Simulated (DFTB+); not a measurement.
## Run report: C3H5P, geometry relaxation

C3H5P, SMILES CCC#P, computed with DFTB2, R-SCC (DFTB+ 25.1).

The geometry comes from this level: GFN2-xTB.

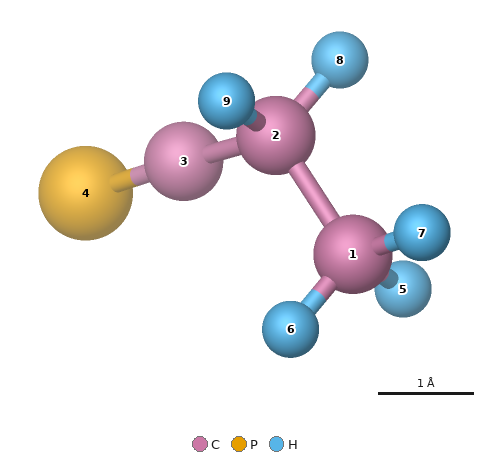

Figure 1. The input geometry (ball-and-stick view, seen at a tilt; atoms are numbered from 1 in the order of the input). Bond lengths as drawn: C–C 1.44 to 1.53 Å, C–H 1.09 to 1.10 Å and C–P 1.55 Å.

**The input (dftb_in.hsd)**
```
Geometry = GenFormat {
  9 C
  C P H
     1  1     -0.162060      0.966080     -0.350740
     2  1     -0.186950     -0.263930      0.560950
     3  1      0.500720     -1.380330     -0.042630
     4  2      1.250360     -2.554880     -0.725690
     5  3     -0.641250      0.742530     -1.301710
     6  3      0.863630      1.270800     -0.546350
     7  3     -0.688720      1.792730      0.120470
     8  3     -1.224950     -0.549430      0.767200
     9  3      0.289220     -0.023580      1.518500
}

Driver = GeometryOptimisation {
  Optimiser = Rational {}
  MaxSteps = 100
  Convergence = {
    GradElem = 0.001
  }
  AppendGeometries = Yes
}

Hamiltonian = DFTB {
  SCC = Yes
  SlaterKosterFiles = Type2FileNames {
    Prefix = "slakos/"
    Separator = ""
    Suffix = ".spl"
    LowerCaseTypeName = Yes
  }
  MaxAngularMomentum = {
    C = "p"
    P = "d"
    H = "s"
  }
}

Analysis = {
  PrintForces = Yes
}

Options = {
  WriteResultsTag = Yes
}

ParserOptions = {
  ParserVersion = 14
}
```

Hardware: 1 thread of Intel Xeon @ 2.90GHz (Ice Lake), 192 GiB of memory available, shared host.

Run as:
```bash
dftb+ > dftb.out
```

**Output**
```
|  DFTB+ development version (commit: a23bfb2)

Reading input file 'dftb_in.hsd'
Parser version: 14

--------------------------------------------------------------------------------
Reading SK-files:
./slakos/cc.spl
./slakos/cp.spl
./slakos/ch.spl
./slakos/pp.spl
./slakos/ph.spl
./slakos/hh.spl
Done.

Processed input in HSD format written to 'dftb_pin.hsd'

Starting initialization...
--------------------------------------------------------------------------------
OpenMP threads:              1
Chosen random seed:          225086936
Current stacksize:           unlimited
Mode:                        Geometry optimisation relaxation
Self consistent charges:     Yes
SCC-tolerance:                 0.100000E-04
Max. scc iterations:                    100
Shell resolved Hubbard:      No
Spin polarisation:           No
Nr. of up electrons:            11.000000
Nr. of down electrons:          11.000000
Periodic boundaries:         No
Electronic solver:           Relatively robust
Mixer:                       Broyden mixer
Mixing parameter:                  0.200000
Nr. of chrg. vec. in memory:            100
Max. SCC-cycles:                        100
Max. nr. of geometry steps:             100
Electronic temperature:              0.100000E-07 H      0.272114E-06 eV
Initial charges:             Set automatically (system chrg:   0.000E+00)
Included shells:             C:  s, p
                             P:  s, p, d
                             H:  s
Extra options:
                             Mulliken analysis
                             Force calculation
Force type                   original

--------------------------------------------------------------------------------

***  Geometry step: 0

 iSCC Total electronic   Diff electronic      SCC error
    1   -0.89891451E+01    0.00000000E+00    0.23686465E+00
    2   -0.89902333E+01   -0.89891451E+01    0.17473885E+00
    3   -0.89912434E+01   -0.10881878E-02    0.13929961E-01
    4   -0.89912531E+01   -0.10101475E-02    0.36255268E-02
    5   -0.89912556E+01   -0.96797684E-05    0.18679802E-02
    6   -0.89912562E+01   -0.24601116E-05    0.94534711E-03
    7   -0.89912563E+01   -0.66313717E-06    0.28435620E-04
    8   -0.89912563E+01   -0.23170390E-07    0.21380289E-04
    9   -0.89912563E+01   -0.39417358E-11    0.46558451E-06

Total Energy:                       -8.7924653794 H         -239.2552 eV
Extrapolated to 0K:                 -8.7924653794 H         -239.2552 eV
Total Mermin free energy:           -8.7924653794 H         -239.2552 eV
Force related energy:               -8.7924653794 H         -239.2552 eV

total energy  -8.7924654E+00 H       energy change -8.7924654E+00 H
gradient norm  3.7263179E-02 H/a0    max. gradient  1.8765394E-02 H/a0
step length    0.0000000E+00 a0      max. step      0.0000000E+00 a0

--------------------------------------------------------------------------------

***  Geometry step: 1

 iSCC Total electronic   Diff electronic      SCC error
    1   -0.89922947E+01    0.00000000E+00    0.13797490E-01
    2   -0.89923045E+01   -0.10384816E-02    0.51749318E-02
    3   -0.89923059E+01   -0.97264949E-05    0.27453740E-02
    4   -0.89923062E+01   -0.14309951E-05    0.92533435E-04
    5   -0.89923062E+01   -0.26773859E-06    0.57579636E-04
    6   -0.89923062E+01   -0.44923354E-09    0.10691330E-04
    7   -0.89923062E+01   -0.26823344E-09    0.58108446E-06

Total Energy:                       -8.7931341966 H         -239.2734 eV
Extrapolated to 0K:                 -8.7931341966 H         -239.2734 eV
Total Mermin free energy:           -8.7931341966 H         -239.2734 eV
Force related energy:               -8.7931341966 H         -239.2734 eV

total energy  -8.7931342E+00 H       energy change -6.6881712E-04 H
gradient norm  1.7187666E-02 H/a0    max. gradient  9.6915750E-03 H/a0
step length    3.7211581E-02 a0      max. step      1.8739409E-02 a0

--------------------------------------------------------------------------------

***  Geometry step: 2

 iSCC Total electronic   Diff electronic      SCC error
    1   -0.89862734E+01    0.00000000E+00    0.47218146E-02
    2   -0.89862753E+01    0.60328079E-02    0.30789749E-02
    3   -0.89862756E+01   -0.19411588E-05    0.16278132E-02
    4   -0.89862756E+01   -0.27786163E-06    0.55937991E-04
    5   -0.89862756E+01   -0.55600001E-07    0.13354044E-04
    6   -0.89862756E+01   -0.19917934E-09    0.33986208E-05

Total Energy:                       -8.7932753752 H         -239.2772 eV
Extrapolated to 0K:                 -8.7932753752 H         -239.2772 eV
Total Mermin free energy:           -8.7932753752 H         -239.2772 eV
Force related energy:               -8.7932753752 H         -239.2772 eV

total energy  -8.7932754E+00 H       energy change -1.4117868E-04 H
gradient norm  7.2907901E-03 H/a0    max. gradient  3.0282109E-03 H/a0
step length    1.7420854E-02 a0      max. step      8.8873862E-03 a0

--------------------------------------------------------------------------------

***  Geometry step: 3

 iSCC Total electronic   Diff electronic      SCC error
    1   -0.89846490E+01    0.00000000E+00    0.95655988E-03
    2   -0.89846491E+01    0.16266154E-02    0.27094767E-03
    3   -0.89846491E+01   -0.72011570E-07    0.14487481E-03
    4   -0.89846491E+01   -0.91305346E-08    0.32630189E-04
    5   -0.89846491E+01   -0.18411264E-08    0.16984814E-05

Total Energy:                       -8.7933238287 H         -239.2785 eV
Extrapolated to 0K:                 -8.7933238287 H         -239.2785 eV
Total Mermin free energy:           -8.7933238287 H         -239.2785 eV
Force related energy:               -8.7933238287 H         -239.2785 eV

total energy  -8.7933238E+00 H       energy change -4.8453509E-05 H
gradient norm  5.3284328E-03 H/a0    max. gradient  2.2648971E-03 H/a0
step length    8.6732943E-03 a0      max. step      4.1563752E-03 a0

--------------------------------------------------------------------------------

***  Geometry step: 4

 iSCC Total electronic   Diff electronic      SCC error
    1   -0.89813109E+01    0.00000000E+00    0.33975502E-02
    2   -0.89813117E+01    0.33382360E-02    0.10519123E-02
    3   -0.89813118E+01   -0.78769400E-06    0.37522450E-03
    4   -0.89813118E+01   -0.92781201E-07    0.74456068E-04
    5   -0.89813118E+01   -0.16280431E-07    0.38824592E-05

Total Energy:                       -8.7933780897 H         -239.2800 eV
Extrapolated to 0K:                 -8.7933780897 H         -239.2800 eV
Total Mermin free energy:           -8.7933780897 H         -239.2800 eV
Force related energy:               -8.7933780897 H         -239.2800 eV

total energy  -8.7933781E+00 H       energy change -5.4260954E-05 H
gradient norm  2.2286969E-03 H/a0    max. gradient  1.0311454E-03 H/a0
step length    2.1397632E-02 a0      max. step      9.9559228E-03 a0

--------------------------------------------------------------------------------

***  Geometry step: 5

 iSCC Total electronic   Diff electronic      SCC error
    1   -0.89811809E+01    0.00000000E+00    0.42852185E-03
    2   -0.89811809E+01    0.13084381E-03    0.16119078E-03
    3   -0.89811809E+01   -0.10348479E-07    0.81898189E-04
    4   -0.89811809E+01   -0.19778632E-08    0.19108745E-04
    5   -0.89811809E+01   -0.68653350E-09    0.22271203E-05

Total Energy:                       -8.7933832048 H         -239.2801 eV
Extrapolated to 0K:                 -8.7933832048 H         -239.2801 eV
Total Mermin free energy:           -8.7933832048 H         -239.2801 eV
Force related energy:               -8.7933832048 H         -239.2801 eV

total energy  -8.7933832E+00 H       energy change -5.1151071E-06 H
gradient norm  1.9637907E-03 H/a0    max. gradient  8.8818727E-04 H/a0
step length    3.4994268E-03 a0      max. step      1.5777291E-03 a0

Geometry converged

--------------------------------------------------------------------------------
--------------------------------------------------------------------------------
SCC                                    +       0.03 ( 82.1%)       0.09 ( 92.6%)
--------------------------------------------------------------------------------
Missing                                +       0.01 ( 17.9%)       0.01 (  7.4%)
Total                                  =       0.04 (100.0%)       0.09 (100.0%)
--------------------------------------------------------------------------------
```

**File detailed.out**
```
Fermi distribution function

Geometry optimization step: 5

********************************************************************************
 iSCC Total electronic   Diff electronic      SCC error
    5   -0.89811809E+01   -0.68653350E-09    0.22271203E-05
********************************************************************************

 Total charge:     0.00000000

 Atomic gross charges (e)
 Atom           Charge
    1      -0.17447708
    2      -0.02057398
    3      -0.08910309
    4      -0.03738761
    5       0.06708204
    6       0.06701184
    7       0.05849099
    8       0.06447453
    9       0.06448236

Nr. of electrons (up):     22.00000000
Atom populations (up)
 Atom       Population
    1       4.17447708
    2       4.02057398
    3       4.08910309
    4       5.03738761
    5       0.93291796
    6       0.93298816
    7       0.94150901
    8       0.93552547
    9       0.93551764

l-shell populations (up)
 Atom Sh.   l       Population
    1   1   0       1.25583606
    1   2   1       2.91864101
    2   1   0       1.20458851
    2   2   1       2.81598547
    3   1   0       1.32151568
    3   2   1       2.76758741
    4   1   0       1.77413961
    4   2   1       3.10465828
    4   3   2       0.15858972
    5   1   0       0.93291796
    6   1   0       0.93298816
    7   1   0       0.94150901
    8   1   0       0.93552547
    9   1   0       0.93551764

Orbital populations (up)
 Atom Sh.   l   m       Population  Label
    1   1   0   0       1.25583606  s
    1   2   1  -1       0.95470050  p_y
    1   2   1   0       0.97531072  p_z
    1   2   1   1       0.98862979  p_x
    2   1   0   0       1.20458851  s
    2   2   1  -1       0.91622056  p_y
    2   2   1   0       0.95016628  p_z
    2   2   1   1       0.94959864  p_x
    3   1   0   0       1.32151568  s
    3   2   1  -1       0.90974599  p_y
    3   2   1   0       0.93000017  p_z
    3   2   1   1       0.92784126  p_x
    4   1   0   0       1.77413961  s
    4   2   1  -1       1.05163553  p_y
    4   2   1   0       1.02252049  p_z
    4   2   1   1       1.03050225  p_x
    4   3   2  -2       0.02341928  d_xy
    4   3   2  -1       0.02753176  d_yz
    4   3   2   0       0.03519355  d_z2
    4   3   2   1       0.02000917  d_xz
    4   3   2   2       0.05243596  d_x2-y2
    5   1   0   0       0.93291796  s
    6   1   0   0       0.93298816  s
    7   1   0   0       0.94150901  s
    8   1   0   0       0.93552547  s
    9   1   0   0       0.93551764  s

Fermi level:                        -0.1743740763 H           -4.7450 eV
Band energy:                        -8.7766916745 H         -238.8259 eV
TS:                                  0.0000000000 H            0.0000 eV
Band free energy (E-TS):            -8.7766916745 H         -238.8259 eV
Extrapolated E(0K):                 -8.7766916745 H         -238.8259 eV
Input / Output electrons (q):     22.0000000000     22.0000000000

Energy H0:                          -8.9842292863 H         -244.4733 eV
Energy SCC:                          0.0030483460 H            0.0829 eV
Total Electronic energy:            -8.9811809404 H         -244.3904 eV
Repulsive energy:                    0.1877977356 H            5.1102 eV
Total energy:                       -8.7933832048 H         -239.2801 eV
Extrapolated to 0:                  -8.7933832048 H         -239.2801 eV
Total Mermin free energy:           -8.7933832048 H         -239.2801 eV
Force related energy:               -8.7933832048 H         -239.2801 eV

Non-constrained calculation

SCC converged

Full geometry written in geo_end.{xyz|gen}

Total Forces
    1     -0.000038652247     -0.000544451665      0.000475239379
    2      0.000313207896     -0.000295901543     -0.000414503633
    3      0.000220686479     -0.000064516933     -0.000344728909
    4     -0.000042684962     -0.000411329301      0.000330054064
    5     -0.000000725752      0.000449677039      0.000244551844
    6     -0.000398856147      0.000316766465      0.000003377381
    7      0.000084597907     -0.000049471461     -0.000098372909
    8      0.000750614093      0.000559317123      0.000287536733
    9     -0.000888187267      0.000039910277     -0.000483153948

Maximal derivative component:        0.888187E-03 au

Dipole moment:   -0.27748798    0.49419879    0.21254714 au
Dipole moment:   -0.70530415    1.25612812    0.54024098 Debye

Geometry converged
```

**Trajectory as extended XYZ (Å, eV, eV/Å), 6 frames, from step=0 to step=5**
```
9
Properties=species:S:1:pos:R:3 step=0 energy=-239.25517
C    -0.1621    0.9661   -0.3507
C    -0.1870   -0.2639    0.5609
C     0.5007   -1.3803   -0.0426
P     1.2504   -2.5549   -0.7257
H    -0.6412    0.7425   -1.3017
H     0.8636    1.2708   -0.5464
H    -0.6887    1.7927    0.1205
H    -1.2249   -0.5494    0.7672
H     0.2892   -0.0236    1.5185
9
Properties=species:S:1:pos:R:3 step=1 energy=-239.27337
C    -0.1621    0.9592   -0.3459
C    -0.1880   -0.2540    0.5559
C     0.5061   -1.3887   -0.0476
P     1.2494   -2.5537   -0.7247
H    -0.6425    0.7424   -1.3041
H     0.8661    1.2720   -0.5470
H    -0.6902    1.7953    0.1216
H    -1.2291   -0.5500    0.7689
H     0.2902   -0.0224    1.5228
9
Properties=species:S:1:pos:R:3 step=2 energy=-239.27721
C    -0.1622    0.9572   -0.3444
C    -0.1871   -0.2524    0.5530
C     0.5053   -1.3867   -0.0472
P     1.2522   -2.5585   -0.7269
H    -0.6433    0.7423   -1.3054
H     0.8676    1.2727   -0.5472
H    -0.6910    1.7967    0.1223
H    -1.2319   -0.5500    0.7702
H     0.2905   -0.0213    1.5256
9
Properties=species:S:1:pos:R:3 step=3 energy=-239.27853
C    -0.1622    0.9584   -0.3451
C    -0.1871   -0.2532    0.5535
C     0.5062   -1.3874   -0.0485
P     1.2533   -2.5606   -0.7277
H    -0.6437    0.7423   -1.3059
H     0.8682    1.2731   -0.5473
H    -0.6914    1.7974    0.1227
H    -1.2334   -0.5496    0.7712
H     0.2902   -0.0203    1.5272
9
Properties=species:S:1:pos:R:3 step=4 energy=-239.28001
C    -0.1623    0.9607   -0.3463
C    -0.1870   -0.2550    0.5545
C     0.5091   -1.3896   -0.0525
P     1.2557   -2.5659   -0.7290
H    -0.6449    0.7425   -1.3073
H     0.8696    1.2743   -0.5475
H    -0.6925    1.7991    0.1235
H    -1.2367   -0.5480    0.7738
H     0.2889   -0.0179    1.5309
9
Properties=species:S:1:pos:R:3 step=5 energy=-239.28015
C    -0.1624    0.9607   -0.3462
C    -0.1868   -0.2555    0.5545
C     0.5096   -1.3900   -0.0532
P     1.2560   -2.5667   -0.7290
H    -0.6450    0.7428   -1.3073
H     0.8696    1.2746   -0.5475
H    -0.6925    1.7994    0.1235
H    -1.2367   -0.5474    0.7743
H     0.2882   -0.0176    1.5310
```

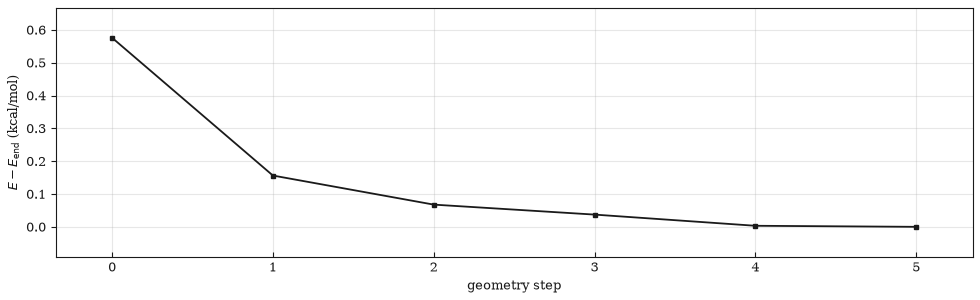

Figure 2. Progress of the relaxation, step by step (steps are counted from 0).

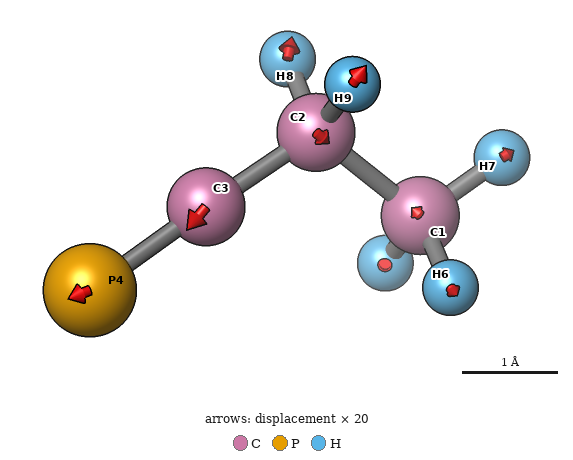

Figure 3. The starting structure with the displacements as red arrows, magnified 20 times (ball-and-stick view, seen at a tilt). The two geometries are laid on each other by the best rigid fit. The largest move after the best rigid fit is that of C3, 0.017 Å. Largest moves by element: C 0.017 Å, H 0.014 Å, P 0.014 Å. Distances before and after: C2–C3 1.443 → 1.463 Å, C1–C2 1.531 → 1.514 Å, C2–H8 1.096 → 1.112 Å, C1–H5 1.088 → 1.097 Å. Over 5 geometry steps the energy falls by 0.58 kcal/mol. (Atoms are counted from 1 in the order of the input.)

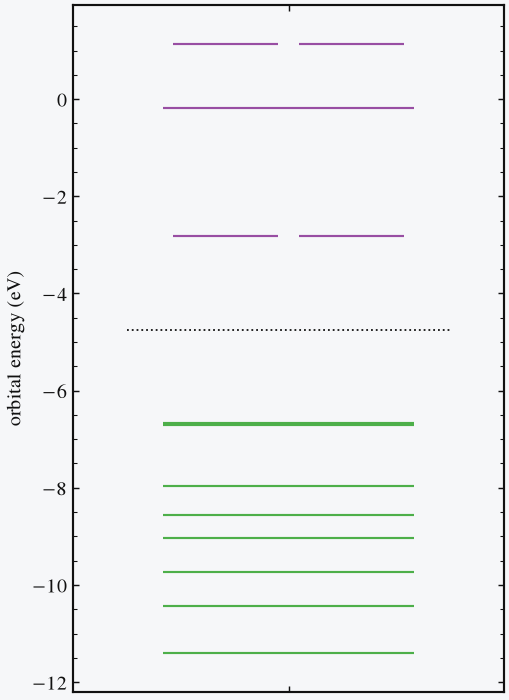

Figure 4. Orbital energies near the frontier; the dotted line parts filled from empty levels, and levels within 0.02 eV of each other stand side by side. Highest filled −6.67 eV, lowest empty −2.82 eV, 3.85 eV apart.

**Results in brief**

| quantity | value |
| --- | --- |
| outcome | converged |
| Mermin free energy | −8.793383 hartree |
| basis functions | 26 |
| largest force | 0.052 eV/Å |
| HOMO | −6.67 eV |
| LUMO | −2.82 eV |
| dipole moment | 1.54 D |
| peak memory | 0.071 GiB |

Settings chosen away from the usual ones: optimiser.

Timing: the DFTB+ run behind this (9 atoms in its input) needed 0.16 s (wall time) on one thread of Intel Xeon Platinum 8375C (Ice Lake). The machine was shared with other jobs, which can slow a run.
